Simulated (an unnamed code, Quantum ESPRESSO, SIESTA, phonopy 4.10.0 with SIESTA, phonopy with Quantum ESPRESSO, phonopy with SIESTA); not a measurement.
# CaBe (Pm-3m): bases and programs for finite displacements, part 2 of 2

How far do programs and bases agree on the phonons of CaBe (Pm-3m)?

Quantum ESPRESSO 7.5; DFT PBEsol, plane waves, GBRV ultrasoft pseudopotentials (first level; the others are named where they enter).

So far, highest frequency (cm⁻¹): step 5 (from forces to phonons, Quantum ESPRESSO PBEsol (own cell)) 353.

The structure was built from a prototype and need not be the compound's stable phase.

## (8) Force constants by phonopy, SIESTA PBEsol TZP (own cell)

Level of this step: DFT PBEsol, numerical atomic orbitals (TZP), PseudoDojo norm-conserving pseudopotentials converted to PSML (phonopy 4.10.0 with SIESTA).

File phonons.py:

```python
import numpy as np
import phonopy

ph = phonopy.load('phonopy_disp.yaml', produce_fc=False, is_nac=False)
f = np.load('forces.npy')
ph.forces = f - f.mean(axis=1, keepdims=True)
ph.produce_force_constants()
ph.symmetrize_force_constants()
ph.run_mesh([2, 2, 2], is_gamma_center=True)
for q, w, x in zip(ph.mesh.qpoints, ph.mesh.weights, ph.mesh.frequencies):
    print('q', np.round(q, 4), 'weight', w, 'THz', np.round(x, 3))
ph.run_mesh([15, 15, 15], is_gamma_center=True)
ph.run_thermal_properties(temperatures=[100, 300], cutoff_frequency=0.05)
for t, F, S, C in zip(*ph.thermal_properties.thermal_properties):
    print(f'T {t:.0f} K  F {F:.3f} kJ/mol  S {S:.3f} J/K/mol  Cv {C:.3f} J/K/mol')
```

Command:

```console
python phonons.py
```

Log:

```text
q [0. 0. 0.] weight 1 THz [-0.    -0.     0.    10.573 10.573 10.573]
q [-0.5  0.   0. ] weight 3 THz [ 4.132  4.132  4.22   6.569 10.012 10.012]
q [-0.5 -0.5  0. ] weight 3 THz [-1.618 -1.618  2.844  8.995  8.995 10.827]
q [-0.5 -0.5 -0.5] weight 1 THz [6.153 6.153 6.153 6.781 6.781 6.781]
T 100 K  F 6.736 kJ/mol  S 18.048 J/K/mol  Cv 24.468 J/K/mol
T 300 K  F -1.156 kJ/mol  S 57.269 J/K/mol  Cv 43.749 J/K/mol
```

Numbers from this step:

```
share of modes beyond 3i cm⁻¹ on the dense interpolated mesh       : 0.029
lowest frequency on the path                                       : -53.97 cm⁻¹
highest optical zone-centre mode (no LO-TO term)                   : 352.7 cm⁻¹
lowest optical zone-centre mode                                    : 352.7 cm⁻¹
lowest mode on the q mesh (acoustic ones at the zone centre apart) : -53.97 cm⁻¹
```

No LO-TO term; unit eigenvectors of the mass-weighted matrix. Modes at Γ, with each element's share of the kinetic energy:

```csv
mode,frequency (cm⁻¹),symmetry,Be %,Ca %
1,0.0,T1u,18,82
2,0.0,T1u,18,82
3,0.0,T1u,18,82
4,352.7,T1u,82,18
5,352.7,T1u,82,18
6,352.7,T1u,82,18
```

Frequencies (cm⁻¹) at each irreducible wavevector; negative means imaginary. Frequencies by wavevector:

| q (fractions) | star | mode 1 | mode 2 | mode 3 | mode 4 | mode 5 | mode 6 |
| --- | --- | --- | --- | --- | --- | --- | --- |
| 0 0 0 | 1 | 0 | 0 | 0 | 352.7 | 352.7 | 352.7 |
| -0.5 0 0 | 3 | 137.8 | 137.8 | 140.8 | 219.1 | 334 | 334 |
| -0.5 -0.5 0 | 3 | -53.97 | -53.97 | 94.85 | 300.1 | 300.1 | 361.1 |
| -0.5 -0.5 -0.5 | 1 | 205.2 | 205.2 | 205.2 | 226.2 | 226.2 | 226.2 |

Phonopy, no LO-TO term. The phonon branches at the labelled points (cm⁻¹):

| point | branch 1 | branch 2 | branch 3 | branch 4 | branch 5 | branch 6 |
| --- | --- | --- | --- | --- | --- | --- |
| Γ | 0 | 0 | 0 | 353 | 353 | 353 |
| X | 138 | 138 | 141 | 219 | 334 | 334 |
| M | -54 | -54 | 95 | 300 | 300 | 361 |
| Γ | 0 | 0 | 0 | 353 | 353 | 353 |
| R | 205 | 205 | 205 | 226 | 226 | 226 |
| X | 138 | 138 | 141 | 219 | 334 | 334 |
| jump to R | 205 | 205 | 205 | 226 | 226 | 226 |
| M | -54 | -54 | 95 | 300 | 300 | 361 |

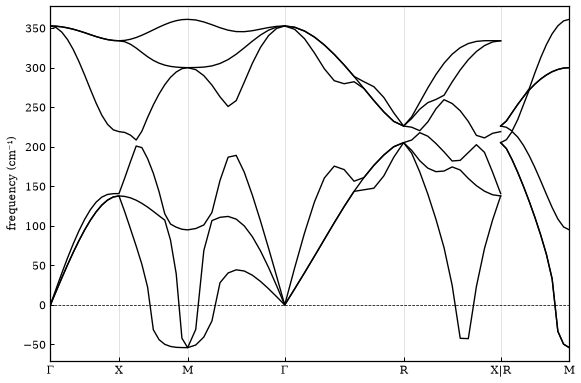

Phonon branches along the path.

The phonon density of states has structure finer than the step of the table below, so its rows give means over 25 cm⁻¹, whole bins alone (the curve runs from -61.9 to 381 cm⁻¹). Peaks (cm⁻¹: height): Be -39.6: 0.00542, 52.4: 0.00598, 264.3: 0.0164, 317.3: 0.0238, 339.6: 0.0392; Ca -39.6: 0.00464, 58.0: 0.0110, 85.9: 0.00867, 116.5: 0.0193, 183.4: 0.0204, 264.3: 0.00926, 300.5: 0.0116.

Phonopy on the run's constants, 15x15x15 mesh, Gaussian sigma 3.2 cm-1. Phonon density of states against wavenumber; means over each step; values in 1/cm⁻¹/cell:

| wavenumber (cm⁻¹) | Be | Ca |
| --- | --- | --- |
| -25 | 0.00144 | 0.00124 |
| 0 | 7.2e-4 | 7.1e-4 |
| 25 | 0.00214 | 0.00282 |
| 50 | 0.00484 | 0.00807 |
| 75 | 0.00430 | 0.00744 |
| 100 | 0.00329 | 0.0104 |
| 125 | 0.00392 | 0.0180 |
| 150 | 0.00371 | 0.0127 |
| 175 | 0.00406 | 0.0170 |
| 200 | 0.00156 | 0.00839 |
| 225 | 0.00262 | 0.00319 |
| 250 | 0.0105 | 0.00598 |
| 275 | 0.0132 | 0.00811 |
| 300 | 0.0162 | 0.00859 |
| 325 | 0.0257 | 0.00422 |
| 350 | 0.0197 | 0.00149 |

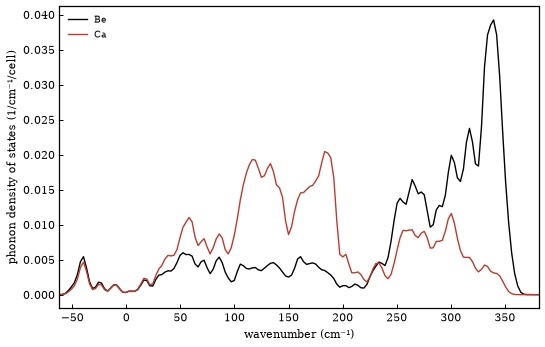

Phonon density of states against wavenumber.

The thermal lines of the log leave the imaginary modes out and are not taken as results.

The highest mode goes from 353 cm⁻¹ in the first level to 361 cm⁻¹, in a cell 17.3 % larger.

## (9) The two compared: Quantum ESPRESSO PBEsol GBRV ultrasoft 45 (own cell) and SIESTA PBEsol TZP (own cell)

Modes are matched by rank at each shared wavevector, so modes of unlike symmetry can be paired where their order differs.

The SIESTA run has an energy shift of 0.005 Ry.

Worked out from the results:

```yaml
root_mean_square_difference: 30.91 cm⁻¹
largest_difference: 61.4 cm⁻¹
root_mean_square_difference_on_the_path: 27.6 cm⁻¹
largest_difference_on_the_path: 116 cm⁻¹
```

The 12 of 21 modes that differ most. Frequencies side by side:

```
q (reciprocal lattice)  mode  Quantum ESPRESSO PBEsol GBRV ultrasoft 45 (own cell) (cm⁻¹)  SIESTA PBEsol TZP (own cell) (cm⁻¹)
                 0 0 0     4                                                        342.5                                352.7
                 0 0 0     5                                                        342.5                                352.7
                 0 0 0     6                                                        342.5                                352.7
              -0.5 0 0     3                                                        155.8                                140.8
              -0.5 0 0     4                                                        192.4                                219.1
           -0.5 -0.5 0     3                                                        125.9                                94.85
           -0.5 -0.5 0     4                                                          245                                300.1
           -0.5 -0.5 0     5                                                          245                                300.1
        -0.5 -0.5 -0.5     1                                                        143.8                                205.2
        -0.5 -0.5 -0.5     2                                                        143.8                                205.2
        -0.5 -0.5 -0.5     3                                                        143.8                                205.2
        -0.5 -0.5 -0.5     4                                                        217.6                                226.2
```

Lines: Quantum ESPRESSO PBEsol GBRV ultrasoft 45 (own cell). The phonon branches at the labelled points (cm⁻¹):

| point | branch 1 | branch 2 | branch 3 | branch 4 | branch 5 | branch 6 |
| --- | --- | --- | --- | --- | --- | --- |
| Γ | 0 | 0 | 0 | 342 | 342 | 342 |
| X | 145 | 145 | 156 | 192 | 330 | 330 |
| M | -49 | -49 | 126 | 245 | 245 | 353 |
| Γ | 0 | 0 | 0 | 342 | 342 | 342 |
| R | 144 | 144 | 144 | 218 | 218 | 218 |
| X | 145 | 145 | 156 | 192 | 330 | 330 |
| R | 144 | 144 | 144 | 218 | 218 | 218 |
| M | -49 | -49 | 126 | 245 | 245 | 353 |

The same for SIESTA PBEsol TZP (own cell):

(Unchanged from step 8.)

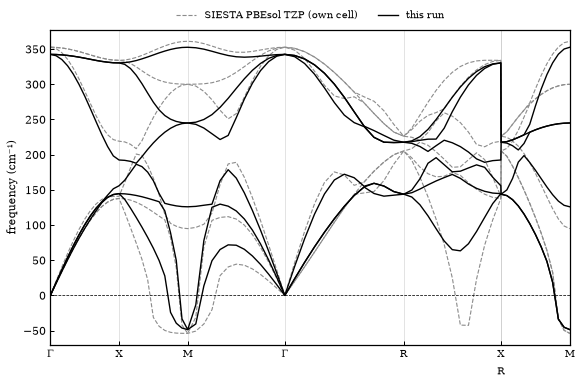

Phonon branches along the path; dashed: SIESTA PBEsol TZP (own cell).

Differences on the mesh leave out the acoustic modes at Γ and count each listed wavevector once.

The largest difference on the solved modes is 61.4 cm⁻¹, 17 % of the first level's highest frequency, between 144 and 205 cm⁻¹ as paired by rank; along the path, away from Γ and branch by branch, the interpolated bands part by up to 116 cm⁻¹.

## (10) The level's own cell, SIESTA PBEsol DZP

A level has its own equilibrium cell, which is sought here; levels that aren't relaxed below take the first one's cell. Strictly confined atomic orbitals (DZP) keep the basis small; forces then carry an error of the basis and a ripple from the real-space grid.

This step: DFT PBEsol, numerical atomic orbitals (DZP), PseudoDojo norm-conserving pseudopotentials converted to PSML (SIESTA 5.4.2).

File relax.py:

```python
import os
import numpy as np
from ase.io import read, write
from ase.units import Rydberg
from ase.calculators.siesta import Siesta
from ase.calculators.siesta.parameters import Species
from ase.constraints import FixSymmetry
from ase.optimize import BFGS
from ase.filters import FrechetCellFilter

def calculator(label):
    return Siesta(label='siesta', directory=label, command='mpirun -n 4 siesta < PREFIX.fdf > PREFIX.out', xc='PBEsol', basis_set='DZP',
                  energy_shift=0.01 * Rydberg, mesh_cutoff=800 * Rydberg, spin='non-polarized', pseudo_path=os.path.abspath('pseudo'), symlink_pseudos=True,
                  species=[Species(symbol=e, basis_set='DZP', pseudopotential=e + '.psml') for e in ['Be', 'Ca']],
                  fdf_arguments={'kgrid.MonkhorstPack': ['12 0 0 0.0', '0 12 0 0.0', '0 0 12 0.0'], 'SCF.DM.Tolerance': 1e-6, 'MaxSCFIterations': 200, 'SCF.MustConverge': True,
                                 'ElectronicTemperature': '0.1 eV', 'SCF.Mixer.Weight': 0.2, 'SCF.Mixer.History': 8, 'Diag.ParallelOverK': True, 'PAO.Polarization.NonPerturbative': True,
                                 'Grid.CellSampling': ['0.5 0.5 0.0', '0.5 0.0 0.5', '0.0 0.5 0.5']})

atoms = read('POSCAR')
atoms.set_constraint(FixSymmetry(atoms, symprec=1e-3))
atoms.calc = calculator('relax')
opt = BFGS(FrechetCellFilter(atoms), trajectory='relax.traj')
if not opt.run(fmax=0.002, steps=80):
    raise RuntimeError('relaxation not converged')
print('cell', atoms.cell.cellpar().round(4), 'volume per atom', round(atoms.get_volume() / len(atoms), 4))
```

File POSCAR:

```
Be Ca
 1.0000000000000000
     3.4841054000000007    0.0000000000000000    0.0000000000000000
     0.0000000000000000    3.4841054000000007    0.0000000000000000
     0.0000000000000000    0.0000000000000000    3.4841054000000007
 Be  Ca 
   1   1
Direct
  0.0000000000000000  0.0000000000000000  0.0000000000000000
  0.5000000000000000  0.5000000000000000  0.5000000000000000
```

Command:

```console
python relax.py
```

Log:

```text
[clock times left out]
Step          Energy          fmax
BFGS:    0    -1425.376722        1.406263
BFGS:    1    -1425.453599        1.143927
BFGS:    2    -1425.607396        0.070372
BFGS:    3    -1425.608094        0.011458
BFGS:    4    -1425.608113        0.000025
cell [ 3.6895  3.6895  3.6895 90.     90.     90.    ] volume per atom 25.1111
```

Step by step:

```
step  energy less that of the first step (eV)  volume (Å³)
   1                                   0.0000        42.29
   2                                  -0.0769        43.59
   3                                  -0.2307        49.71
   4                                  -0.2314        50.14
   5                                  -0.2314        50.22
```

```
conventional cell, symmetrised  before  after   change
                         a (Å)   3.484  3.689   +5.9 %
                         b (Å)   3.484  3.689   +5.9 %
                         c (Å)   3.484  3.689   +5.9 %
              volume (Å³/atom)   21.15  25.11  +18.7 %
```

The relaxed structure:

```
Be Ca
1.0
     3.68948    0.00000    0.00000
     0.00000    3.68948    0.00000
     0.00000    0.00000    3.68948
Be Ca
1 1
Direct
  0.00000 0.00000 0.00000
  0.50000 0.50000 0.50000
```

Numbers from this step:

```
volume per atom : 25.11 Å³
```

Its volume is 18.7 % above that of the first level, more than one functional should allow: the basis or the potentials of one of the two are at fault.

## (11) Forces on displaced supercells, SIESTA PBEsol DZP (own cell)

File forces.py:

```python
import os
import numpy as np
from ase.io import read, write
from ase.units import Rydberg
from ase.calculators.siesta import Siesta
from ase.calculators.siesta.parameters import Species
from glob import glob

def calculator(label):
    return Siesta(label='siesta', directory=label, command='mpirun -n 4 siesta < PREFIX.fdf > PREFIX.out', xc='PBEsol', basis_set='DZP',
                  energy_shift=0.01 * Rydberg, mesh_cutoff=800 * Rydberg, spin='non-polarized', pseudo_path=os.path.abspath('pseudo'), symlink_pseudos=True,
                  species=[Species(symbol=e, basis_set='DZP', pseudopotential=e + '.psml') for e in ['Be', 'Ca']],
                  fdf_arguments={'kgrid.MonkhorstPack': ['5 0 0 0.0', '0 5 0 0.0', '0 0 5 0.0'], 'SCF.DM.Tolerance': 1e-6, 'MaxSCFIterations': 200, 'SCF.MustConverge': True,
                                 'ElectronicTemperature': '0.1 eV', 'SCF.Mixer.Weight': 0.2, 'SCF.Mixer.History': 8, 'Diag.ParallelOverK': True, 'PAO.Polarization.NonPerturbative': True,
                                 'Grid.CellSampling': ['0.5 0.5 0.0', '0.5 0.0 0.5', '0.0 0.5 0.5']})

forces = []
for name in sorted(glob('POSCAR-*')):
    atoms = read(name, format='vasp')
    atoms.calc = calculator(name.replace('POSCAR', 'disp'))
    forces.append(atoms.get_forces())
    print(name, 'energy', round(atoms.get_potential_energy(), 6), 'eV  largest force', round(float(abs(forces[-1]).max()), 5), 'eV/A', flush=True)
np.save('forces.npy', np.array(forces))
```

File POSCAR:

```
Be Ca
 1.0000000000000000
     3.6894821000000002    0.0000000000000000    0.0000000000000000
     0.0000000000000000    3.6894821000000002    0.0000000000000000
     0.0000000000000000    0.0000000000000000    3.6894821000000002
 Be  Ca 
   1   1
Direct
  0.0000000000000000  0.0000000000000000  0.0000000000000000
  0.5000000000000000  0.5000000000000000  0.5000000000000000
```

File displace.py:

```python
import phonopy
from phonopy.interface.calculator import read_crystal_structure, write_supercells_with_displacements

cell, info = read_crystal_structure('POSCAR', interface_mode='vasp')
ph = phonopy.Phonopy(cell, supercell_matrix=[2, 2, 2], primitive_matrix='P')
ph.generate_displacements(distance=0.03)
write_supercells_with_displacements('vasp', ph.supercell, ph.supercells_with_displacements)
ph.save('phonopy_disp.yaml')
print(len(ph.supercells_with_displacements), 'displaced supercells of', len(ph.supercell), 'atoms')
```

Command:

```console
python displace.py
python forces.py
```

Log:

```text
POSCAR-001 energy -11404.709054 eV  largest force 0.07538 eV/A
POSCAR-002 energy -11404.708021 eV  largest force 0.14499 eV/A
```

Numbers from this step:

```
net force left over, by displaced cell : 2.00e-5, 2.00e-5 eV/Å
```

The largest force components lie between 0.075 and 0.14 eV/Å.

## (12) From forces to phonons, SIESTA PBEsol DZP (own cell)

phonons.py is that of step 8.

Command:

```console
python phonons.py
```

Log:

```text
q [0. 0. 0.] weight 1 THz [-0.     0.     0.    10.113 10.113 10.113]
q [-0.5  0.   0. ] weight 3 THz [4.047 4.047 5.417 6.514 9.777 9.777]
q [-0.5 -0.5  0. ] weight 3 THz [ 2.456  2.456  2.581  9.007  9.007 10.58 ]
q [-0.5 -0.5 -0.5] weight 1 THz [6.465 6.465 6.465 6.945 6.945 6.945]
T 100 K  F 7.139 kJ/mol  S 16.079 J/K/mol  Cv 25.171 J/K/mol
T 300 K  F -0.498 kJ/mol  S 56.576 J/K/mol  Cv 45.136 J/K/mol
```

Worked out from the results:

| Quantity | Value |
| --- | --- |
| share of modes beyond 3i cm⁻¹ on the dense interpolated mesh | 0 |
| mean frequency | 214.4 cm⁻¹ |
| Debye temperature (second moment) | 433 K |
| logarithmic mean frequency | 191.6 cm⁻¹ |
| lowest frequency on the path | 0 cm⁻¹ |
| highest optical zone-centre mode (no LO-TO term) | 337.3 cm⁻¹ |
| lowest optical zone-centre mode | 337.3 cm⁻¹ |
| lowest mode on the q mesh (acoustic ones at the zone centre apart) | 81.91 cm⁻¹ |
| zero-point energy per atom | 39.88 meV |
| heat capacity at 300 K | 22.57 J/(mol atoms K) |
| vibrational entropy at 300 K | 28.30 J/(mol atoms K) |

No LO-TO term; unit eigenvectors of the mass-weighted matrix. The modes at Γ (shares of kinetic energy by element, %):

```csv
mode,frequency (cm⁻¹),symmetry,Be %,Ca %
1,0.0,T1u,18,82
2,0.0,T1u,18,82
3,0.0,T1u,18,82
4,337.3,T1u,82,18
5,337.3,T1u,82,18
6,337.3,T1u,82,18
```

Frequencies (cm⁻¹) at each irreducible wavevector; negative means imaginary. Frequencies by wavevector:

```csv
q (fractions),star,mode 1,mode 2,mode 3,mode 4,mode 5,mode 6
0 0 0,1,0,0,0,337.3,337.3,337.3
-0.5 0 0,3,135,135,180.7,217.3,326.1,326.1
-0.5 -0.5 0,3,81.91,81.91,86.11,300.4,300.4,352.9
-0.5 -0.5 -0.5,1,215.6,215.6,215.6,231.6,231.6,231.6
```

The highest mode goes from 352.6 cm⁻¹ in the first level to 352.9 cm⁻¹, in a cell 18.7 % larger. The imaginary modes of the first level are gone.

## (13) The two compared: Quantum ESPRESSO PBEsol GBRV ultrasoft 45 (own cell) and SIESTA PBEsol DZP (own cell)

Modes are paired by rank here, not by symmetry.

The SIESTA run has an energy shift of 0.01 Ry.

Worked out from the results:

* root-mean-square difference: 53.17 cm⁻¹
* largest difference: 130.5 cm⁻¹
* root-mean-square difference on the path: 36.6 cm⁻¹
* largest difference on the path: 130.5 cm⁻¹

The 12 of 21 modes that differ most. Frequencies side by side:

```csv
q (reciprocal lattice),mode,Quantum ESPRESSO PBEsol GBRV ultrasoft 45 (own cell) (cm⁻¹),SIESTA PBEsol DZP (own cell) (cm⁻¹)
-0.5 0 0,3,155.8,180.7
-0.5 0 0,4,192.4,217.3
-0.5 -0.5 0,1,-48.55,81.91
-0.5 -0.5 0,2,-48.55,81.91
-0.5 -0.5 0,3,125.9,86.11
-0.5 -0.5 0,4,245,300.4
-0.5 -0.5 0,5,245,300.4
-0.5 -0.5 -0.5,1,143.8,215.6
-0.5 -0.5 -0.5,2,143.8,215.6
-0.5 -0.5 -0.5,3,143.8,215.6
-0.5 -0.5 -0.5,4,217.6,231.6
-0.5 -0.5 -0.5,5,217.6,231.6
```

Lines: Quantum ESPRESSO PBEsol GBRV ultrasoft 45 (own cell). The phonon branches at the labelled points (cm⁻¹):

| point | branch 1 | branch 2 | branch 3 | branch 4 | branch 5 | branch 6 |
| --- | --- | --- | --- | --- | --- | --- |
| Γ | 0 | 0 | 0 | 342 | 342 | 342 |
| X | 145 | 145 | 156 | 192 | 330 | 330 |
| M | -49 | -49 | 126 | 245 | 245 | 353 |
| Γ | 0 | 0 | 0 | 342 | 342 | 342 |
| R | 144 | 144 | 144 | 218 | 218 | 218 |
| X | 145 | 145 | 156 | 192 | 330 | 330 |
| R | 144 | 144 | 144 | 218 | 218 | 218 |
| M | -49 | -49 | 126 | 245 | 245 | 353 |

The same for SIESTA PBEsol DZP (own cell):

```csv
point,branch 1,branch 2,branch 3,branch 4,branch 5,branch 6
Γ,0,0,0,337,337,337
X,135,135,181,217,326,326
M,82,82,86,300,300,353
Γ,0,0,0,337,337,337
R,216,216,216,232,232,232
X,135,135,181,217,326,326
R,216,216,216,232,232,232
M,82,82,86,300,300,353
```

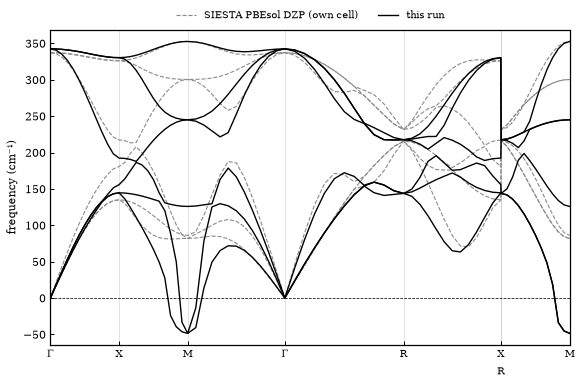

Phonon branches along the path; dashed: SIESTA PBEsol DZP (own cell).

Differences on the mesh leave out the acoustic modes at Γ and count each listed wavevector once.

The largest difference on the solved modes is 130.5 cm⁻¹, 37 % of the first level's highest frequency, between 49i and 82 cm⁻¹ as paired by rank.

## (14) The ladder

Results are set side by side.

No LO-TO term in any row. Ladder, by row:

| level | volume (Å³/atom) | highest (cm⁻¹) | mean of the real modes (cm⁻¹) | deepest imaginary point, path included (cm⁻¹; 0: none) | zero-point energy (eV/cell) | supercell |
| --- | --- | --- | --- | --- | --- | --- |
| Quantum ESPRESSO PBEsol GBRV ultrasoft 45 (own cell) | 21.15 | 352.6 | 200.4 | -48.6 | – | 2x2x2 |
| SIESTA PBEsol TZP (own cell) | 24.8 | 361.1 | 213.9 | -54 | – | 2x2x2 |
| SIESTA PBEsol DZP (own cell) | 25.11 | 352.9 | 214.4 | 0 | 0.07975 | 2x2x2 |

The highest mode spans 352.6 to 361.1 cm⁻¹ over the rows.

## (15) Summary of results

| Property | Result |
| --- | --- |
| space group after relaxation | Pm-3m |
| highest optical zone-centre mode (no LO-TO term) (first level) | 342.5 cm⁻¹ |
| lowest mode on the q mesh (acoustic ones at the zone centre apart) (first level) | -48.5 cm⁻¹ |
| highest frequency, Quantum ESPRESSO PBEsol GBRV ultrasoft 45 (own cell) | 352.6 cm⁻¹ |
| highest frequency, SIESTA PBEsol TZP (own cell) | 361.1 cm⁻¹ |
| highest frequency, SIESTA PBEsol DZP (own cell) | 352.9 cm⁻¹ |

Each in its own relaxed cell, SIESTA PBEsol TZP misses Quantum ESPRESSO PBEsol GBRV ultrasoft 45 by 8.8 %, and SIESTA PBEsol DZP, the farthest, misses it by 15 % of its highest frequency (root mean square). With Quantum ESPRESSO PBEsol, CaBe is unstable, with a mode at 49i cm⁻¹, and its spectrum reaches 353 cm⁻¹. SIESTA PBEsol TZP (own cell) and SIESTA PBEsol DZP (own cell) stand 12 % apart by the same measure. Imaginary modes count as negative numbers here; near zero a small change of the force constants moves a frequency far, so these shares overstate differences in soft modes and another measure could rank the levels otherwise. Where modes are paired by rank, a crossing of modes can hide larger changes than these shares show. These are harmonic frequencies at zero temperature: anharmonic shifts and linewidths and thermal expansion are left out. In a metal the frequencies hang on the k mesh and the smearing, most of all near Kohn anomalies. The unnamed code's run uses PAW files made for PBE under another functional. The q mesh stands for a supercell only 7.0 Å across, so branches between the solved wavevectors are rough. The structure is a hypothetical one, built on a prototype. The electrons are smeared by 0.1 eV in the forces, which acts like an electron temperature; in a metal or semimetal, modes can move by several per cent with it and with the k mesh.

[Host names and launcher messages were left out of these logs when they were recorded.]

[Logs are printed without paths, hosts, clocks, repeated set-up lines and the standing remarks that a program may print on its own settings, such as how far it seeks lower states.]

[Hosts, paths, dates, database ids (printed as entryN), source tags and the programs' standing remarks are cut or masked in the printed files.]
